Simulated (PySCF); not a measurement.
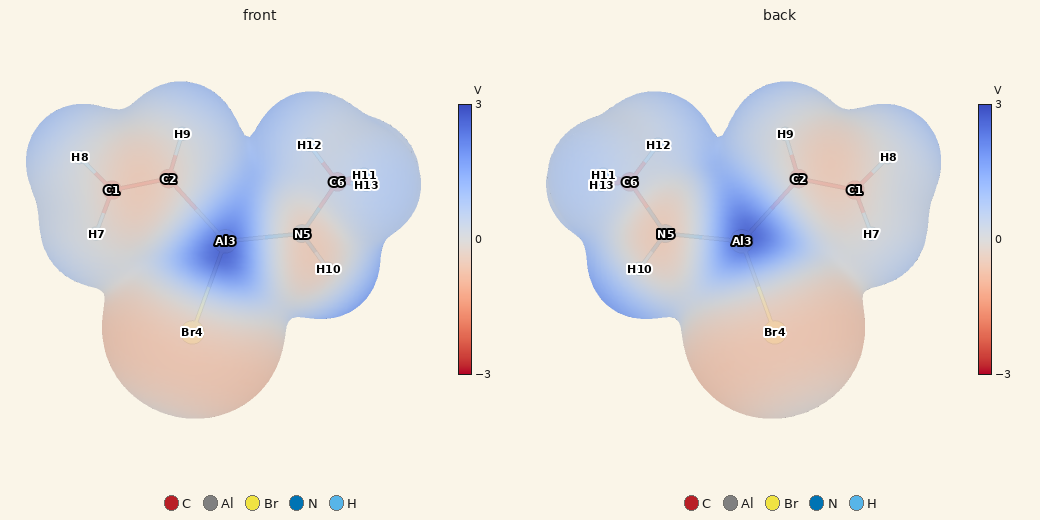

The picture shows: C₃H₇AlBrN (SMILES C=[CH][Al]([Br])[NH]C). The molecular electrostatic potential painted on the density surface at 0.002 e/bohr³, seen from the front and from behind; the colour scale runs from red (negative) to blue (positive).

Geometry: GFN2-xTB.

Level of theory: CAM-B3LYP/def2-SVPD, SCF density, gas phase in PySCF 2.14.0.

The calculation's input:

```
{"job": {"kind": "uv", "xc": "CAM-B3LYP", "basis": "def2-SVPD", "nstates": 8, "ntriplets": 3}, "charge": 0, "multiplicity": 1}
C      2.852640    -0.376948    -0.286219
C      1.548313    -0.604874    -0.132819
Al     0.233936     0.823222    -0.491680
Br     0.994308     2.840925    -1.166982
N     -1.535980     0.687394    -0.335855
C     -2.355131    -0.450811     0.067829
H      3.226744     0.587099    -0.609015
H      3.610533    -1.127553    -0.101320
H      1.240827    -1.597915     0.194939
H     -2.133641     1.485462    -0.542824
H     -3.048611    -0.743889    -0.725819
H     -1.703237    -1.296144     0.282910
H     -2.935089    -0.225483     0.967880
```

Command:

```sh
OMP_NUM_THREADS=1 python probes_run.py task.json out
```

Which sites attract a positive test charge, and which a negative one?

Answer. A positive charge is drawn to the negative regions and a negative charge to the positive ones. The most negative region (about −0.6 V) lies over Br4, the most positive (about +2.5 V) over Al3.

What dipole moment does the calculation give?

Answer. Its dipole moment is 2.26 D.

The TDDFT CAM-B3LYP/def2-SVPD run behind this (13 atoms in its input) took 84 s of wall time on one thread of Arm Neoverse N1, with a peak memory of 0.93 GiB. The host was shared, so the time is rough.
